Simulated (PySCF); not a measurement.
**CH7FGeSi: NMR shielding calculation**

The run: NMR shielding calculation of CH7FGeSi. Method and program: GIAO PBE/pcSseg-2 NMR shielding, non-relativistic, gas phase (PySCF 2.14.0).

The geometry comes from this level: PBE0-D3(BJ)/def2-SVP. It belongs to a series of runs on one base structure; here: constitutional isomer. Figures and captions count atoms from 1; the log counts them from 0 in places.

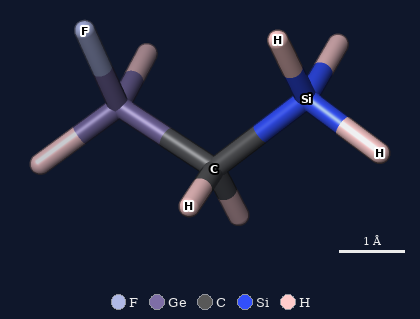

*The structure (stick view, seen at a tilt). Sticks mark near contacts.*

Bond lengths as drawn: C–Ge 1.94 Å, C–H 1.10 Å, C–Si 1.89 Å, F–Ge 1.75 Å, Ge–H 1.54 Å and H–Si 1.49 to 1.50 Å.

Summary:

- outcome: converged
- total energy: −2508.186637 hartree
- HOMO: −7.55 eV
- LUMO: −0.91 eV
- dipole moment: 2.47 D
- isotropic shielding, F: 404.4 ppm
- isotropic shielding, Ge: 1223.9 ppm
- isotropic shielding, C: 182.5 ppm
- isotropic shielding, Si: 396.7 ppm
- isotropic shielding, H: 25.2 to 31.2 ppm
- hardware: 1 CPU thread, shared host
- wall time: 32 s
- peak memory: 0.89 GiB

Spin–orbit coupling is left out, which matters for the heavy atoms.

Input file:
```
{"job": {"kind": "nmr", "xc": "PBE", "basis": "pcSseg-2", "pop": false}, "charge": 0, "multiplicity": 1}
F      1.293614     2.034613    -0.273779
Ge     1.594017     0.354194     0.102721
C      0.034007    -0.634957    -0.493860
Si    -1.599228    -0.045064     0.240757
H      2.873428    -0.028024    -0.661447
H      1.778615     0.286847     1.628212
H     -0.011895    -0.575897    -1.593801
H      0.188392    -1.696111    -0.232606
H     -1.513131    -0.068494     1.734016
H     -2.716239    -0.942865    -0.185622
H     -1.901217     1.347976    -0.199617
```

The first line tells a small driver script what to run in PySCF; the rest is the geometry in Å.

The program's output:
```
coarse grid: 41616 points
cycle   1  E = -2508.0030824666  dE = -6.320e-01  |g| = 1.487e+00  |ddm| = 2.323e+00
cycle   2  E = -2507.2825721878  dE =  7.205e-01  |g| = 2.697e+00  |ddm| = 1.738e+00
cycle   3  E = -2508.1352205643  dE = -8.526e-01  |g| = 5.723e-01  |ddm| = 1.519e+00
cycle   4  E = -2508.1831610450  dE = -4.794e-02  |g| = 1.625e-01  |ddm| = 3.115e-01
cycle   5  E = -2508.1859109489  dE = -2.750e-03  |g| = 4.983e-02  |ddm| = 1.028e-01
cycle   6  E = -2508.1865670483  dE = -6.561e-04  |g| = 1.762e-02  |ddm| = 4.511e-02
cycle   7  E = -2508.1866254807  dE = -5.843e-05  |g| = 3.169e-03  |ddm| = 1.001e-02
cycle   8  E = -2508.1866275061  dE = -2.025e-06  |g| = 7.225e-04  |ddm| = 2.835e-03
final grid: 85384 points
cycle   9  E = -2508.1866363912  dE =  2.393e-08  |g| = 1.300e-03  |ddm| = 2.690e-03
cycle  10  E = -2508.1866354444  dE =  9.468e-07  |g| = 2.799e-03  |ddm| = 2.233e-03
cycle  11  E = -2508.1866366996  dE = -1.255e-06  |g| = 2.806e-04  |ddm| = 1.374e-03
cycle  12  E = -2508.1866367200  dE = -2.030e-08  |g| = 3.498e-05  |ddm| = 2.689e-04
cycle  13  E = -2508.1866367201  dE = -1.110e-10  |g| = 7.304e-06  |ddm| = 1.666e-05
```

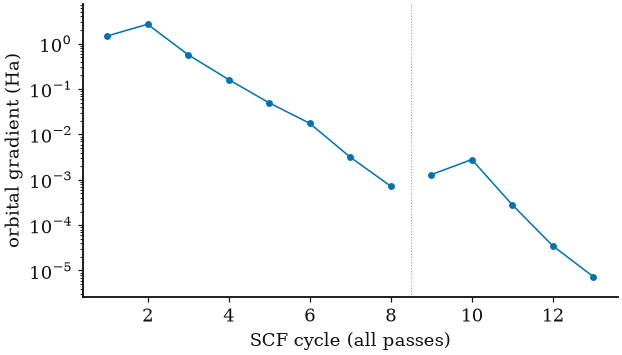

*Convergence of the self-consistent field: orbital gradient against the SCF cycle. The dotted line marks the change from a coarse to the final integration grid.*

The first 8 cycles use a coarse grid, the final grid takes over at cycle 9, and the field converges after 13 cycles in all.

```
converged SCF energy = -2508.1866367201

GIAO shielding tensors (ppm)
atom      isotropic    diamagn.    paramagn.     s11        s22        s33       span
  0 F      404.430     470.210     -65.780    366.151    409.654    437.486     71.335
  1 Ge    1223.891    2754.720   -1530.830   1060.812   1196.472   1414.389    353.578
  2 C      182.519     245.645     -63.126    164.211    187.555    195.792     31.581
  3 Si     396.724     878.490    -481.766    367.877    380.288    442.007     74.130
  4 H       25.221      27.670      -2.448     19.026     20.719     35.919     16.892
  5 H       25.497      28.486      -2.989     19.975     20.933     35.584     15.609
  6 H       30.415      29.766       0.649     25.672     28.456     37.116     11.444
  7 H       31.223      29.756       1.467     26.015     28.535     39.119     13.104
  8 H       27.027      28.898      -1.871     23.793     25.576     31.713      7.920
  9 H       26.926      28.064      -1.138     23.670     24.758     32.351      8.682
 10 H       26.913      28.695      -1.783     23.422     25.823     31.493      8.071
```

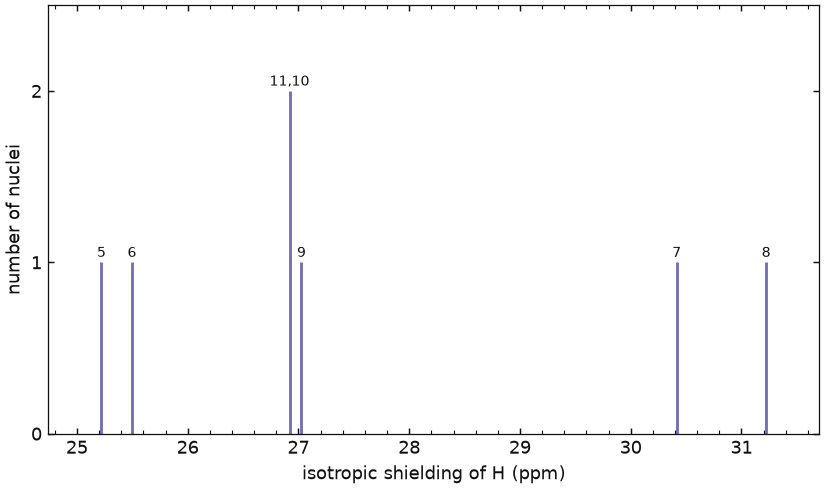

*Isotropic shieldings of the hydrogen nuclei in this fixed geometry, labelled by atom number; shielding grows to the right, so chemical shift grows to the left.*

The least shielded is H5 (25.2 ppm), the most shielded H8 (31.2 ppm).
